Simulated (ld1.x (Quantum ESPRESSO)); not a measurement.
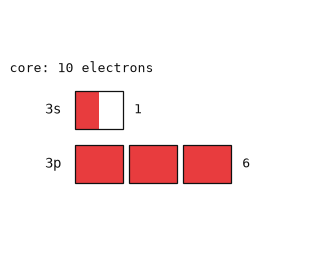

Figure 1. The valence shells of the reference configuration: a box for each of the 2l + 1 orbitals, shaded by the share of the shell that is filled, with the electron count at the right.

**Pseudopotential generation, with input and output: Cl**

System: chlorine (Cl, Z = 17), core [Ne], reference valence 3s1 3p6, valence charge 7.
Method: PAW potential, PBEsol, scalar-relativistic, made with ld1.x (Quantum ESPRESSO) 7.5.

### Input
```
 &input
   title='Cl', zed=17., rel=1, dft='PBESOL', iswitch=3,
   config='[Ne] 3s1 3p6 3d-2',
   nld=3, rlderiv=1.85, eminld=-4.0, emaxld=5.0, deld=0.02
 /
 &inputp
   pseudotype=3, lpaw=.true., tm=.true., lloc=-1, rcloc=1.50,
   nlcc=.true., new_core_ps=.true., rcore=0.55,
   which_augfun='PSQ', rmatch_augfun_nc=.true.,
   file_pseudopw='Cl.UPF', file_wfcaegen='ae.wfc', file_wfcncgen='nc.wfc', file_beta='beta', file_chi='chi', file_wfcusgen='us.wfc'
 /
6
3S  1  0   1.00   0.00  0.70  0.95  0.0
3S  1  0   0.00   1.25  0.70  0.95  0.0
3P  2  1   6.00   0.00  1.20  1.70  0.0
3P  2  1   0.00  -0.30  1.20  1.70  0.0
3D  3  2  -2.00   0.30  1.50  1.70  0.0
3D  3  2  -2.00   2.80  1.50  1.70  0.0
 &test
   configts(1)='3s1 3p6'
 /
```

Command:
```bash
ld1.x < Cl.in > Cl.out
```

### The program's output
```
     Program LD1 v.7.5
     --------------------------- All-electron run ----------------------------

     Cl
     scalar relativistic calculation

     atomic number is 17.00
     dft =PBESOL   lsd =0 sic =0 latt =0  beta=0.20 tr2=1.0E-14
     Exchange-correlation= PBESOL
                           (   1   4  10   8   0   0   0)
     mesh =1157 r(mesh) = 101.16842 a.u. xmin = -7.00 dx = 0.01250
     1 Ry =  13.60569312 eV, c = 137.03599908

     n l     nl                  e(Ry)          e(Ha)          e(eV)
     1 0     1S 1( 2.00)      -201.9878      -100.9939     -2748.1840
     2 0     2S 1( 2.00)       -18.6353        -9.3177      -253.5468
     2 1     2P 1( 6.00)       -14.1673        -7.0837      -192.7563
     3 0     3S 1( 1.00)        -1.5636        -0.7818       -21.2745
     3 1     3P 1( 6.00)        -0.6692        -0.3346        -9.1048

     final scf error:  3.0E-15 reached in  22 iterations

     Etot =    -920.592127 Ry,    -460.296064 Ha,  -12525.293976 eV

     Ekin =     924.557836 Ry,     462.278918 Ha,   12579.250194 eV
     Encl =   -2195.996399 Ry,   -1097.998199 Ha,  -29878.053102 eV
     Eh   =     405.461956 Ry,     202.730978 Ha,    5516.590953 eV
     Exc  =     -54.615521 Ry,     -27.307761 Ha,    -743.082020 eV

     normalization and overlap integrals

     s(1S/1S) =  1.000000  <r> =   0.0911  <r2> =    0.0112  r(max) =   0.0596
     s(2S/2S) =  1.000000  <r> =   0.4447  <r2> =    0.2350  r(max) =   0.3603
     s(2P/2P) =  1.000000  <r> =   0.4072  <r2> =    0.2066  r(max) =   0.3025
     s(3S/3S) =  1.000000  <r> =   1.5271  <r2> =    2.7137  r(max) =   1.2735
     s(3P/3P) =  1.000000  <r> =   1.8178  <r2> =    3.9757  r(max) =   1.4252

     ------------------------ End of All-electron run ------------------------

     --------------------- Generating PAW atomic setup --------------------

      Generating local potential from pseudized AE potential:
      Matching radius rcloc =   1.5000

      Local pseudo, rcloc= 1.517 Estimated cut-off energy=    10.75 Ry

      Computing core charge for nlcc:

       r > 0.55 : true rho core
      Core charge pseudized with two Bessel functions
      Integrated core pseudo-charge :   8.08
      Wfc-us  3S rcutus= 0.943  Estimated cut-off energy=   132.38 Ry
      Wfc-us  3S rcutus= 0.943  Estimated cut-off energy=    46.71 Ry
      Wfc-us  3P rcutus= 1.719  Estimated cut-off energy=    26.10 Ry
      Wfc-us  3P rcutus= 1.719  Estimated cut-off energy=    27.01 Ry
      Wfc-us  3D rcutus= 1.719  Estimated cut-off energy=    36.62 Ry
      Wfc-us  3D rcutus= 1.719  Estimated cut-off energy=    46.23 Ry

     Required augmentation: PSQ   radius:    1.700000

     Q pseudized with Bessel functions
     Expected ecutrho=     748.1354 due to l1=  0   l2=  2

     Estimated PAW energy =  -76.888118 Ryd

     The PAW screened D coefficients
    -6.80148    -2.23533     0.00000     0.00000     0.00000     0.00000
    -2.23533     0.50132     0.00000     0.00000     0.00000     0.00000
     0.00000     0.00000     0.57583     0.41200     0.00000     0.00000
     0.00000     0.00000     0.41200     0.29529     0.00000     0.00000
     0.00000     0.00000     0.00000     0.00000    -0.10494    -0.11637
     0.00000     0.00000     0.00000     0.00000    -0.11637    -0.06061

     The PAW descreened D coefficients (US)
   -11.68893    -1.70216     0.00000     0.00000     0.00000     0.00000
    -1.70216     1.30233     0.00000     0.00000     0.00000     0.00000
     0.00000     0.00000     0.25781     0.18501     0.00000     0.00000
     0.00000     0.00000     0.18501     0.13327     0.00000     0.00000
     0.00000     0.00000     0.00000     0.00000     0.09431     0.23208
     0.00000     0.00000     0.00000     0.00000     0.23208     1.10200

     ------------------- End of pseudopotential generation -------------------

     --------------------------- All-electron run ----------------------------

     Cl
     scalar relativistic calculation

     atomic number is 17.00
     dft = SLA  PW   PSX  PSC   lsd =0 sic =0 latt =0  beta=0.20 tr2=1.0E-14
     Exchange-correlation=  SLA  PW   PSX  PSC
                           (   1   4  10   8   0   0   0)
     mesh =1157 r(mesh) = 101.16842 a.u. xmin = -7.00 dx = 0.01250
     1 Ry =  13.60569312 eV, c = 137.03599908

     n l     nl                  e(Ry)          e(Ha)          e(eV)
     1 0     1S 1( 2.00)      -201.9878      -100.9939     -2748.1840
     2 0     2S 1( 2.00)       -18.6353        -9.3177      -253.5468
     2 1     2P 1( 6.00)       -14.1673        -7.0837      -192.7563
     3 0     3S 1( 1.00)        -1.5636        -0.7818       -21.2745
     3 1     3P 1( 6.00)        -0.6692        -0.3346        -9.1048

     final scf error:  3.0E-15 reached in  22 iterations

     Etot =    -920.592127 Ry,    -460.296064 Ha,  -12525.293976 eV

     Ekin =     924.557836 Ry,     462.278918 Ha,   12579.250194 eV
     Encl =   -2195.996399 Ry,   -1097.998199 Ha,  -29878.053102 eV
     Eh   =     405.461956 Ry,     202.730978 Ha,    5516.590953 eV
     Exc  =     -54.615521 Ry,     -27.307761 Ha,    -743.082020 eV

     normalization and overlap integrals

     s(1S/1S) =  1.000000  <r> =   0.0911  <r2> =    0.0112  r(max) =   0.0596
     s(2S/2S) =  1.000000  <r> =   0.4447  <r2> =    0.2350  r(max) =   0.3603
     s(2P/2P) =  1.000000  <r> =   0.4072  <r2> =    0.2066  r(max) =   0.3025
     s(3S/3S) =  1.000000  <r> =   1.5271  <r2> =    2.7137  r(max) =   1.2735
     s(3P/3P) =  1.000000  <r> =   1.8178  <r2> =    3.9757  r(max) =   1.4252

     ------------------------ End of All-electron run ------------------------

     Computing logarithmic derivative in   1.84146

       Warning: n=1, l=0 expected 0 nodes, found 1
       Setting wfc to zero for this iteration
       (This warning will only be printed once per wavefunction)

       Zero norm: self consistency problem; state:  1 (l=  0, j=0.0)
       Zero norm: self consistency problem; state:  1 (l=  0, j=0.0)
       Zero norm: self consistency problem; state:  1 (l=  0, j=0.0)

       Warning: n=2, l=1 expected 0 nodes, found 1
       Setting wfc to zero for this iteration
       (This warning will only be printed once per wavefunction)

       Zero norm: self consistency problem; state:  1 (l=  0, j=0.0)
       Zero norm: self consistency problem; state:  1 (l=  0, j=0.0)
       Zero norm: self consistency problem; state:  1 (l=  0, j=0.0)
       Zero norm: self consistency problem; state:  1 (l=  0, j=0.0)
       Zero norm: self consistency problem; state:  1 (l=  0, j=0.0)
       Zero norm: self consistency problem; state:  1 (l=  0, j=0.0)
       Zero norm: self consistency problem; state:  1 (l=  0, j=0.0)
       Zero norm: self consistency problem; state:  1 (l=  0, j=0.0)
       Zero norm: self consistency problem; state:  1 (l=  0, j=0.0)
       Zero norm: self consistency problem; state:  1 (l=  0, j=0.0)
       Zero norm: self consistency problem; state:  1 (l=  0, j=0.0)
       Zero norm: self consistency problem; state:  1 (l=  0, j=0.0)
       Zero norm: self consistency problem; state:  1 (l=  0, j=0.0)
       Zero norm: self consistency problem; state:  1 (l=  0, j=0.0)
       Zero norm: self consistency problem; state:  1 (l=  0, j=0.0)
       Zero norm: self consistency problem; state:  1 (l=  0, j=0.0)
       Zero norm: self consistency problem; state:  1 (l=  0, j=0.0)
       Zero norm: self consistency problem; state:  1 (l=  0, j=0.0)
       Zero norm: self consistency problem; state:  1 (l=  0, j=0.0)
       Zero norm: self consistency problem; state:  1 (l=  0, j=0.0)
       Zero norm: self consistency problem; state:  1 (l=  0, j=0.0)

 %%%%%%%%%%%%%%%%%%%%%%%%%%%%%%%%%%%%%%%%%%%%%%%%%%%%%%%%%%%%%%%%%%%%%%%%%%%%%%
     Error in routine run_pseudo (1):
     Errors in PS-KS equation
 %%%%%%%%%%%%%%%%%%%%%%%%%%%%%%%%%%%%%%%%%%%%%%%%%%%%%%%%%%%%%%%%%%%%%%%%%%%%%%

     stopping ...
```

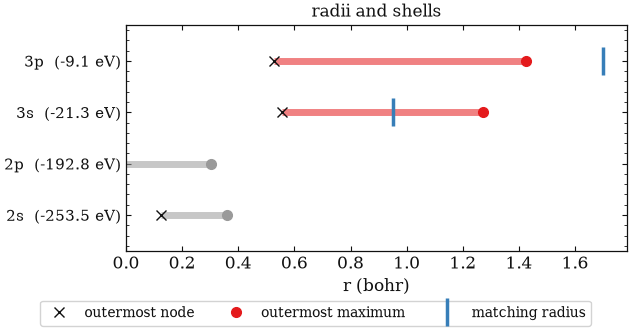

Figure 2. Outer shells of the all-electron reference atom: each bar runs from the outermost node (or the nucleus) to the outermost maximum of u(r); the tick is the radius chosen for the pseudo-wave. Shells without a tick have no pseudo-wave of their own. Levels, nodes and maxima are from ld1.x, scalar-relativistic.

- Radii against the shells: 3s: 0.95 bohr, between node and maximum; 3p: 1.70 bohr, outside the maximum.

### Outcome

- outcome: ended with an error
- hardware: 1 CPU thread, shared host

### What went wrong

The generator stopped with the message “run_pseudo: Errors in PS-KS equation”. In words: the pseudo-atom solver did not find the valence states with the expected number of nodes, which is the usual sign of a ghost state.

The run behind this lasted 0.49 s of wall time on one thread (processor not recorded).
